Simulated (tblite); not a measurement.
## C7H18Si2: geometry relaxation (part 1 of 4)

- system: C7H18Si2
- method: GFN2-xTB geometry optimisation, gas phase (tblite 0.8.0)

It belongs to a series of runs on one base structure; here: H on C replaced by tBu.

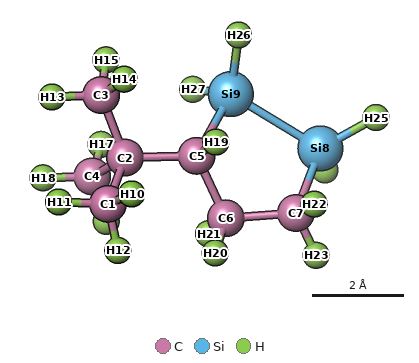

The starting structure (ball-and-stick view, seen at a tilt; atoms are numbered from 1 in the order of the input). Bond lengths as drawn: C–C 1.54 to 1.58 Å, C–H 1.08 to 1.11 Å, C–Si 1.90 to 1.99 Å, H–Si 1.48 to 1.50 Å and Si–Si 2.33 Å.

### Input file
```
{"job": {"kind": "relax", "xc": "GFN2-xTB", "basis": "xTB"}, "charge": 0, "multiplicity": 1}
C     -1.749100    -1.640100    -0.437000
C     -1.324100    -0.163000    -0.244700
C     -2.332100     0.471100     0.733400
C     -1.417900     0.547700    -1.608600
C      0.128000    -0.136900     0.384100
C      1.220100    -0.824300    -0.502300
C      2.600800    -0.785300     0.196900
Si     3.074600     0.982000     0.711200
Si     0.849300     1.653600     0.884400
H     -1.659800    -2.211600     0.496500
H     -2.810000    -1.700300    -0.750000
H     -1.172000    -2.140300    -1.209700
H     -3.371900     0.340300     0.376300
H     -2.279000     0.020400     1.723200
H     -2.189800     1.561500     0.838900
H     -0.758900     0.084500    -2.331100
H     -1.165800     1.606000    -1.528300
H     -2.438500     0.472400    -1.997900
H      0.097600    -0.663000     1.345600
H      0.971700    -1.869600    -0.679200
H      1.300000    -0.325000    -1.473100
H      2.566200    -1.413000     1.100700
H      3.375500    -1.194100    -0.447500
H      3.768700     1.674700    -0.397200
H      3.817100     1.004100     1.996300
H      0.395500     1.997700     2.268800
H      0.483900     2.677300    -0.139300
```

The first line tells a small driver script what to run in tblite; the rest is the geometry in Å.

Run on 1 CPU thread, shared host.

Run as:
```bash
OMP_NUM_THREADS=1 python <driver script> task.json out
```

### What the program printed
```
step      E/eV     max force
  0    -751.24511    1.088
  1    -751.31434    0.566
  2    -751.36928    0.456
  3    -751.40176    0.465
  4    -751.42308    0.328
  5    -751.43486    0.269
  6    -751.44611    0.263
  7    -751.45581    0.219
  8    -751.46268    0.193
  9    -751.46754    0.132
 10    -751.47157    0.143
 11    -751.47500    0.112
 12    -751.47748    0.097
 13    -751.47912    0.088
 14    -751.48047    0.090
 15    -751.48178    0.098
 16    -751.48290    0.086
 17    -751.48372    0.057
 18    -751.48426    0.047
 19    -751.48464    0.039
 20    -751.48492    0.034
 21    -751.48521    0.035
 22    -751.48557    0.052
 23    -751.48598    0.059
 24    -751.48635    0.044
 25    -751.48662    0.030
 26    -751.48681    0.027
 27    -751.48696    0.028
 28    -751.48709    0.028
 29    -751.48719    0.021
 30    -751.48729    0.022
 31    -751.48740    0.023
 32    -751.48752    0.027
 33    -751.48764    0.033
 34    -751.48777    0.032
 35    -751.48790    0.024
 36    -751.48802    0.023
 37    -751.48812    0.019
 38    -751.48821    0.020
 39    -751.48832    0.026
 40    -751.48843    0.026
 41    -751.48852    0.018
 42    -751.48859    0.017
 43    -751.48865    0.016
 44    -751.48871    0.020
 45    -751.48878    0.019
 46    -751.48884    0.020
 47    -751.48890    0.023
 48    -751.48897    0.021
 49    -751.48903    0.017
 50    -751.48908    0.013
 51    -751.48913    0.014
 52    -751.48917    0.019
 53    -751.48923    0.016
 54    -751.48927    0.014
 55    -751.48932    0.017
 56    -751.48937    0.016
 57    -751.48942    0.018
 58    -751.48949    0.024
 59    -751.48956    0.027
 60    -751.48965    0.027
 61    -751.48976    0.022
 62    -751.48988    0.022
 63    -751.48997    0.024
 64    -751.49005    0.021
 65    -751.49012    0.017
 66    -751.49019    0.019
 67    -751.49025    0.014
 68    -751.49028    0.011
 69    -751.49031    0.012
 70    -751.49036    0.016
 71    -751.49042    0.020
 72    -751.49049    0.016
 73    -751.49056    0.016
 74    -751.49061    0.019
 75    -751.49066    0.019
 76    -751.49072    0.017
 77    -751.49078    0.013
 78    -751.49083    0.015
 79    -751.49089    0.016
 80    -751.49096    0.017
 81    -751.49104    0.020
 82    -751.49111    0.019
 83    -751.49117    0.015
 84    -751.49121    0.014
 85    -751.49126    0.016
 86    -751.49133    0.019
 87    -751.49140    0.016
 88    -751.49146    0.015
 89    -751.49150    0.012
 90    -751.49153    0.013
 91    -751.49155    0.010
```

### Trajectory as extended XYZ (Å, eV, eV/Å), 31 of the 92 frames kept, from step=0 to step=91
```
27
Properties=species:S:1:pos:R:3:forces:R:3 step=0 energy=-751.24511
C    -1.7491   -1.6401   -0.4370   -0.5660   0.0150   0.0630
C    -1.3241   -0.1630   -0.2447    0.3840  -0.4290   0.3580
C    -2.3321    0.4711    0.7334   -0.3540   0.4690  -0.1890
C    -1.4179    0.5477   -1.6086   -0.1160   0.0040   0.3640
C     0.1280   -0.1369    0.3841    0.0490   0.8760  -0.6430
C     1.2201   -0.8243   -0.5023    0.0440   0.4090   0.7280
C     2.6008   -0.7853    0.1969   -0.1860  -0.0880   0.1440
Si    3.0746    0.9820    0.7112   -0.5550   0.5300   0.1880
Si    0.8493    1.6536    0.8844   -0.1520  -0.6100  -0.2390
H    -1.6598   -2.2116    0.4965    0.0630   0.2370  -0.2540
H    -2.8100   -1.7003   -0.7500    0.4930   0.1230   0.1620
H    -1.1720   -2.1403   -1.2097    0.0990   0.0730   0.0410
H    -3.3719    0.3403    0.3763    0.5450  -0.0550   0.0400
H    -2.2790    0.0204    1.7232    0.1380   0.0070  -0.0870
H    -2.1898    1.5615    0.8389    0.1840  -0.5110  -0.0530
H    -0.7589    0.0845   -2.3311    0.1200  -0.0490  -0.0740
H    -1.1658    1.6060   -1.5283   -0.0020  -0.1620   0.0550
H    -2.4385    0.4724   -1.9979    0.1720   0.0060   0.1440
H     0.0976   -0.6630    1.3456   -0.1580  -0.1910  -0.2060
H     0.9717   -1.8696   -0.6792   -0.1270  -0.0420  -0.0300
H     1.3000   -0.3250   -1.4731   -0.0620   0.0000   0.1550
H     2.5662   -1.4130    1.1007   -0.0250   0.0540  -0.2940
H     3.3755   -1.1941   -0.4475   -0.1020  -0.2630  -0.1260
H     3.7687    1.6747   -0.3972    0.1300  -0.1780   0.2760
H     3.8171    1.0041    1.9963    0.0600  -0.0350  -0.4230
H     0.3955    1.9977    2.2688   -0.0210   0.0130  -0.5480
H     0.4839    2.6773   -0.1393   -0.0590  -0.2020   0.4500
27
Properties=species:S:1:pos:R:3:forces:R:3 step=3 energy=-751.40176
C    -1.7575   -1.6373   -0.4346    0.2880   0.0920   0.0020
C    -1.3132   -0.1754   -0.2312   -0.0870   0.1910  -0.1870
C    -2.3319    0.4775    0.7284    0.2980  -0.2290   0.0160
C    -1.4155    0.5389   -1.5896    0.1000  -0.0400  -0.0900
C     0.1264   -0.1007    0.3651   -0.1260  -0.4240   0.1440
C     1.2191   -0.8069   -0.4749   -0.0510  -0.0700  -0.2200
C     2.5971   -0.7808    0.2025    0.0340   0.1370  -0.0140
Si    3.0373    1.0114    0.7208   -0.0220  -0.1040  -0.0710
Si    0.8335    1.6196    0.8686   -0.1700   0.1200  -0.0090
H    -1.6558   -2.1998    0.4859    0.0370  -0.0720   0.1590
H    -2.7945   -1.6898   -0.7436   -0.1520   0.1040  -0.0290
H    -1.1685   -2.1321   -1.2029    0.0550   0.0410  -0.0050
H    -3.3466    0.3347    0.3716   -0.0500  -0.0580  -0.1480
H    -2.2700    0.0239    1.7141    0.0700  -0.0240   0.0650
H    -2.1724    1.5426    0.8352    0.1960   0.1580  -0.0310
H    -0.7554    0.0845   -2.3291   -0.0040  -0.0030   0.1110
H    -1.1649    1.5954   -1.5208    0.0420  -0.0530   0.1330
H    -2.4289    0.4716   -1.9855    0.0050  -0.0500   0.1210
H     0.0863   -0.6658    1.3162   -0.0850   0.0700  -0.1720
H     0.9622   -1.8587   -0.6750   -0.0960   0.2240   0.1580
H     1.2971   -0.3258   -1.4555    0.0240   0.0730   0.0710
H     2.5641   -1.4147    1.0878   -0.0080  -0.0670   0.0760
H     3.3606   -1.2105   -0.4536   -0.2080  -0.0070  -0.0010
H     3.7789    1.6612   -0.3746    0.0820  -0.0670   0.1730
H     3.8228    1.0023    1.9645    0.0770   0.0180  -0.1740
H     0.3922    1.9982    2.2258   -0.1170   0.0200  -0.2140
H     0.4778    2.6630   -0.1052   -0.1310   0.0200   0.1370
27
Properties=species:S:1:pos:R:3:forces:R:3 step=6 energy=-751.44611
C    -1.7462   -1.6321   -0.4324   -0.1090  -0.0870  -0.0010
C    -1.3102   -0.1722   -0.2394    0.0670  -0.1270   0.0550
C    -2.3136    0.4703    0.7269   -0.0600   0.1140  -0.0020
C    -1.4087    0.5357   -1.5891   -0.0280   0.0460  -0.0040
C     0.1176   -0.1133    0.3600    0.0500   0.1080  -0.0220
C     1.2151   -0.8012   -0.4760   -0.0190   0.0300   0.0230
C     2.5917   -0.7736    0.2056   -0.1290  -0.1410   0.0070
Si    3.0195    1.0134    0.7184    0.0350  -0.0790  -0.0210
Si    0.8129    1.6107    0.8587    0.0260  -0.0100  -0.0360
H    -1.6496   -2.1983    0.4934    0.0280   0.0430  -0.0200
H    -2.7931   -1.6746   -0.7411    0.1050   0.0200   0.0280
H    -1.1596   -2.1252   -1.2019    0.0380  -0.0090  -0.0180
H    -3.3322    0.3277    0.3578    0.1290   0.0300   0.0170
H    -2.2570    0.0216    1.7166    0.0740  -0.0250  -0.0180
H    -2.1449    1.5423    0.8297    0.0840  -0.0670  -0.0250
H    -0.7503    0.0814   -2.3211    0.0740  -0.0460  -0.0500
H    -1.1589    1.5880   -1.5041    0.0560   0.0580   0.0440
H    -2.4254    0.4659   -1.9691   -0.0400  -0.0150  -0.0060
H     0.0707   -0.6695    1.2988   -0.0690  -0.1540   0.1760
H     0.9470   -1.8407   -0.6598   -0.0630  -0.1310  -0.0230
H     1.2984   -0.3152   -1.4472    0.0160   0.0960  -0.1040
H     2.5620   -1.4186    1.0875   -0.0310   0.0360   0.0260
H     3.3347   -1.2176   -0.4581   -0.0340   0.0310  -0.0420
H     3.7937    1.6500   -0.3489    0.0980   0.0260  -0.0070
H     3.8345    1.0037    1.9342    0.0770   0.0140  -0.0050
H     0.3741    2.0028    2.1925   -0.1970   0.0670   0.1180
H     0.4578    2.6649   -0.0814   -0.1780   0.1720  -0.0900
27
Properties=species:S:1:pos:R:3:forces:R:3 step=9 energy=-751.46754
C    -1.7430   -1.6367   -0.4319    0.0440   0.0230  -0.0100
C    -1.3043   -0.1786   -0.2410    0.0140   0.0150   0.0510
C    -2.3020    0.4717    0.7268    0.0520  -0.0310  -0.0140
C    -1.4047    0.5365   -1.5903    0.0350  -0.0530   0.0740
C     0.1161   -0.1182    0.3633    0.0110   0.0590   0.0900
C     1.2077   -0.7997   -0.4805   -0.0540  -0.0400   0.0390
C     2.5768   -0.7825    0.2062    0.0240   0.0030  -0.0250
Si    3.0162    1.0033    0.7129   -0.0030   0.0630   0.0080
Si    0.8028    1.6139    0.8519    0.0120   0.1200   0.0460
H    -1.6429   -2.1950    0.4978    0.0030  -0.0060  -0.0430
H    -2.7863   -1.6648   -0.7384   -0.0110  -0.0680  -0.0120
H    -1.1512   -2.1233   -1.2031   -0.0320  -0.0440   0.0170
H    -3.3139    0.3282    0.3509   -0.0060   0.0670   0.0490
H    -2.2408    0.0180    1.7155    0.0280   0.0250  -0.0530
H    -2.1179    1.5394    0.8240    0.0330  -0.0160   0.0060
H    -0.7415    0.0766   -2.3201   -0.0410   0.0560  -0.0070
H    -1.1490    1.5889   -1.4895   -0.0030  -0.0510  -0.0420
H    -2.4269    0.4615   -1.9607    0.0730   0.0420  -0.0350
H     0.0551   -0.6858    1.3051    0.0390   0.0190  -0.0480
H     0.9309   -1.8417   -0.6548   -0.0100  -0.0130  -0.1310
H     1.3006   -0.2996   -1.4514   -0.0460  -0.0740   0.0870
H     2.5557   -1.4190    1.0931   -0.0680  -0.0260  -0.0070
H     3.3153   -1.2179   -0.4654    0.0350  -0.0430  -0.0220
H     3.8142    1.6467   -0.3355    0.0380  -0.0020  -0.0380
H     3.8508    1.0060    1.9172    0.0210  -0.0170   0.0190
H     0.3387    2.0129    2.1861   -0.1020   0.0050  -0.0190
H     0.4237    2.6858   -0.0780   -0.0860  -0.0110   0.0160
27
Properties=species:S:1:pos:R:3:forces:R:3 step=12 energy=-751.47748
C    -1.7389   -1.6374   -0.4326    0.0210  -0.0020   0.0070
C    -1.2986   -0.1811   -0.2365   -0.0050   0.0320  -0.0660
C    -2.2927    0.4716    0.7253    0.0040   0.0070   0.0220
C    -1.3991    0.5324   -1.5838    0.0230   0.0280  -0.0600
C     0.1180   -0.1131    0.3730    0.0080  -0.0760  -0.0430
C     1.1996   -0.8032   -0.4767    0.0500  -0.0020  -0.0040
C     2.5718   -0.7873    0.2042    0.0320   0.0490   0.0120
Si    3.0155    1.0053    0.7108    0.0140  -0.0010  -0.0190
Si    0.8003    1.6289    0.8545   -0.0170  -0.0180   0.0190
H    -1.6390   -2.1950    0.4949    0.0070  -0.0540   0.0290
H    -2.7826   -1.6691   -0.7383   -0.0060  -0.0280  -0.0070
H    -1.1507   -2.1287   -1.2023   -0.0020  -0.0260  -0.0110
H    -3.3060    0.3378    0.3546   -0.0540   0.0390   0.0160
H    -2.2292    0.0184    1.7105    0.0080  -0.0130   0.0590
H    -2.1006    1.5361    0.8222    0.0330   0.0490   0.0150
H    -0.7412    0.0803   -2.3214    0.0150  -0.0040  -0.0030
H    -1.1440    1.5840   -1.4878    0.0180   0.0050  -0.0060
H    -2.4187    0.4645   -1.9612    0.0240   0.0090   0.0060
H     0.0535   -0.6915    1.3063    0.0590   0.0710   0.0290
H     0.9217   -1.8445   -0.6693   -0.0070   0.0680  -0.0170
H     1.2949   -0.3009   -1.4440   -0.0540  -0.0130   0.0190
H     2.5441   -1.4216    1.0937   -0.0120  -0.0100  -0.0380
H     3.3104   -1.2232   -0.4706   -0.0160  -0.0220   0.0460
H     3.8283    1.6449   -0.3346   -0.0230  -0.0290  -0.0060
H     3.8605    1.0048    1.9121   -0.0310  -0.0190  -0.0100
H     0.3074    2.0190    2.1828   -0.0500   0.0050  -0.0260
H     0.3953    2.6952   -0.0754   -0.0390  -0.0440   0.0360
27
Properties=species:S:1:pos:R:3:forces:R:3 step=15 energy=-751.48178
C    -1.7358   -1.6391   -0.4321   -0.0290  -0.0360   0.0010
C    -1.2966   -0.1806   -0.2394   -0.0060  -0.0450   0.0420
C    -2.2886    0.4734    0.7271   -0.0120   0.0290   0.0050
C    -1.3939    0.5334   -1.5864    0.0000   0.0040   0.0050
C     0.1199   -0.1158    0.3726   -0.0040   0.0550  -0.0030
C     1.2010   -0.8036   -0.4751   -0.0140   0.0390  -0.0280
C     2.5725   -0.7850    0.2045   -0.0290  -0.0360  -0.0060
Si    3.0153    1.0071    0.7084   -0.0230  -0.0090   0.0070
Si    0.7971    1.6310    0.8571   -0.0100  -0.0700  -0.0170
H    -1.6362   -2.2004    0.4956    0.0100   0.0090  -0.0170
H    -2.7805   -1.6748   -0.7386    0.0200  -0.0070   0.0130
H    -1.1508   -2.1341   -1.2029    0.0060   0.0010   0.0030
H    -3.3069    0.3476    0.3595    0.0360   0.0320   0.0380
H    -2.2230    0.0180    1.7137   -0.0020   0.0190  -0.0180
H    -2.0888    1.5387    0.8237    0.0080  -0.0210   0.0190
H    -0.7380    0.0810   -2.3235    0.0430  -0.0210  -0.0280
H    -1.1387    1.5836   -1.4882    0.0340   0.0380  -0.0080
H    -2.4127    0.4673   -1.9615   -0.0250   0.0050  -0.0210
H     0.0600   -0.6855    1.3102    0.0180   0.0190   0.0320
H     0.9172   -1.8391   -0.6778    0.0200  -0.0270   0.0310
H     1.2860   -0.3017   -1.4400    0.0080   0.0640  -0.0740
H     2.5375   -1.4238    1.0897    0.0120   0.0090   0.0170
H     3.3073   -1.2288   -0.4676    0.0270  -0.0020   0.0140
H     3.8320    1.6405   -0.3357   -0.0190  -0.0090  -0.0280
H     3.8608    1.0016    1.9085   -0.0260  -0.0110   0.0080
H     0.2866    2.0223    2.1777   -0.0250  -0.0040   0.0000
H     0.3774    2.6934   -0.0691   -0.0190  -0.0240   0.0110
27
Properties=species:S:1:pos:R:3:forces:R:3 step=18 energy=-751.48426
C    -1.7352   -1.6430   -0.4318    0.0130   0.0210  -0.0010
C    -1.2967   -0.1830   -0.2387   -0.0030   0.0160  -0.0050
C    -2.2858    0.4764    0.7291    0.0250  -0.0140  -0.0050
C    -1.3900    0.5342   -1.5884    0.0030  -0.0210   0.0200
C     0.1202   -0.1149    0.3724   -0.0110  -0.0110   0.0040
C     1.2003   -0.8004   -0.4789   -0.0200  -0.0010  -0.0240
C     2.5706   -0.7863    0.2035   -0.0070  -0.0020  -0.0150
Si    3.0132    1.0064    0.7070   -0.0170  -0.0110  -0.0030
Si    0.7936    1.6268    0.8581   -0.0080   0.0350   0.0090
H    -1.6332   -2.2041    0.4952    0.0080   0.0050   0.0000
H    -2.7787   -1.6797   -0.7377   -0.0200  -0.0040   0.0080
H    -1.1502   -2.1377   -1.2030    0.0060   0.0120   0.0060
H    -3.3054    0.3580    0.3669    0.0020   0.0130   0.0050
H    -2.2195    0.0198    1.7147   -0.0010   0.0100  -0.0040
H    -2.0801    1.5397    0.8272    0.0170  -0.0010   0.0110
H    -0.7324    0.0799   -2.3266   -0.0190   0.0110   0.0330
H    -1.1316    1.5859   -1.4897    0.0100  -0.0450  -0.0080
H    -2.4104    0.4699   -1.9641    0.0290   0.0100  -0.0090
H     0.0671   -0.6784    1.3158   -0.0040  -0.0100  -0.0290
H     0.9171   -1.8372   -0.6796    0.0150   0.0000   0.0080
H     1.2813   -0.2954   -1.4450    0.0270   0.0180   0.0000
H     2.5344   -1.4243    1.0893   -0.0110   0.0120   0.0160
H     3.3087   -1.2324   -0.4634    0.0140   0.0050  -0.0050
H     3.8308    1.6363   -0.3399   -0.0310  -0.0100  -0.0100
H     3.8571    0.9981    1.9079   -0.0210  -0.0040   0.0110
H     0.2709    2.0232    2.1743    0.0040  -0.0230  -0.0100
H     0.3642    2.6886   -0.0641   -0.0010  -0.0140  -0.0050
27
Properties=species:S:1:pos:R:3:forces:R:3 step=21 energy=-751.48521
C    -1.7348   -1.6427   -0.4316   -0.0080  -0.0030   0.0070
C    -1.2968   -0.1831   -0.2382    0.0010  -0.0030  -0.0010
C    -2.2830    0.4771    0.7296   -0.0120   0.0150   0.0150
C    -1.3886    0.5324   -1.5868   -0.0010   0.0070  -0.0130
C     0.1197   -0.1145    0.3717    0.0170  -0.0050  -0.0200
C     1.1987   -0.7988   -0.4824    0.0310  -0.0040   0.0150
C     2.5688   -0.7873    0.2018    0.0100   0.0140   0.0110
Si    3.0101    1.0049    0.7064    0.0000   0.0020   0.0030
Si    0.7917    1.6279    0.8588    0.0030  -0.0090  -0.0080
H    -1.6310   -2.2043    0.4948    0.0050   0.0050   0.0070
H    -2.7794   -1.6817   -0.7360    0.0060   0.0040   0.0090
H    -1.1491   -2.1371   -1.2024    0.0010   0.0150  -0.0020
H    -3.3039    0.3633    0.3702   -0.0020   0.0050  -0.0100
H    -2.2182    0.0214    1.7148    0.0070  -0.0120   0.0180
H    -2.0746    1.5395    0.8299    0.0200   0.0090   0.0010
H    -0.7317    0.0797   -2.3243    0.0140  -0.0300   0.0020
H    -1.1273    1.5822   -1.4909    0.0140   0.0080   0.0120
H    -2.4068    0.4720   -1.9663   -0.0080  -0.0020  -0.0030
H     0.0689   -0.6778    1.3145   -0.0070  -0.0250  -0.0160
H     0.9188   -1.8369   -0.6795   -0.0070   0.0080  -0.0260
H     1.2831   -0.2906   -1.4471    0.0090  -0.0130   0.0160
H     2.5317   -1.4224    1.0905   -0.0180   0.0110  -0.0160
H     3.3106   -1.2329   -0.4624   -0.0160   0.0060   0.0040
H     3.8259    1.6335   -0.3428   -0.0290  -0.0060  -0.0030
H     3.8526    0.9964    1.9090   -0.0220   0.0000   0.0000
H     0.2657    2.0207    2.1726   -0.0020  -0.0110   0.0210
H     0.3591    2.6857   -0.0634   -0.0050   0.0140  -0.0230
27
Properties=species:S:1:pos:R:3:forces:R:3 step=24 energy=-751.48635
C    -1.7348   -1.6423   -0.4299   -0.0040  -0.0090   0.0100
C    -1.2970   -0.1829   -0.2379   -0.0010  -0.0080   0.0160
C    -2.2798    0.4799    0.7328    0.0020   0.0080   0.0020
C    -1.3863    0.5306   -1.5868    0.0060   0.0080  -0.0100
C     0.1211   -0.1156    0.3682   -0.0080   0.0150   0.0130
C     1.2010   -0.7976   -0.4854   -0.0090   0.0070   0.0030
C     2.5680   -0.7860    0.2011   -0.0040  -0.0080   0.0140
Si    3.0052    1.0038    0.7062   -0.0080   0.0330   0.0130
Si    0.7887    1.6286    0.8584   -0.0210  -0.0230  -0.0120
H    -1.6268   -2.2039    0.4960    0.0010   0.0030   0.0070
H    -2.7801   -1.6837   -0.7319    0.0120   0.0060   0.0070
H    -1.1476   -2.1334   -1.2018   -0.0130   0.0030  -0.0040
H    -3.3021    0.3721    0.3732    0.0230   0.0090   0.0040
H    -2.2151    0.0220    1.7179    0.0000   0.0000  -0.0120
H    -2.0631    1.5411    0.8340   -0.0020  -0.0070   0.0020
H    -0.7285    0.0739   -2.3204    0.0170  -0.0360  -0.0190
H    -1.1187    1.5780   -1.4903    0.0070   0.0350   0.0050
H    -2.4030    0.4748   -1.9699   -0.0210  -0.0040   0.0010
H     0.0702   -0.6817    1.3089    0.0010  -0.0200   0.0030
H     0.9201   -1.8346   -0.6846   -0.0020  -0.0040  -0.0370
H     1.2876   -0.2863   -1.4473    0.0050  -0.0090  -0.0190
H     2.5245   -1.4185    1.0901    0.0010  -0.0210   0.0110
H     3.3107   -1.2327   -0.4604    0.0000  -0.0050   0.0010
H     3.8138    1.6287   -0.3477    0.0040   0.0170  -0.0170
H     3.8422    0.9940    1.9108    0.0020   0.0070   0.0120
H     0.2584    2.0146    2.1733    0.0070  -0.0050   0.0070
H     0.3514    2.6837   -0.0663    0.0060   0.0060  -0.0020
```

The GFN2-xTB geometry optimisation behind this (27 atoms in its input) took 0.83 s of wall time on one thread of Arm Neoverse V2, with a peak memory of 0.18 GiB. The machine was shared, so the time is rough.
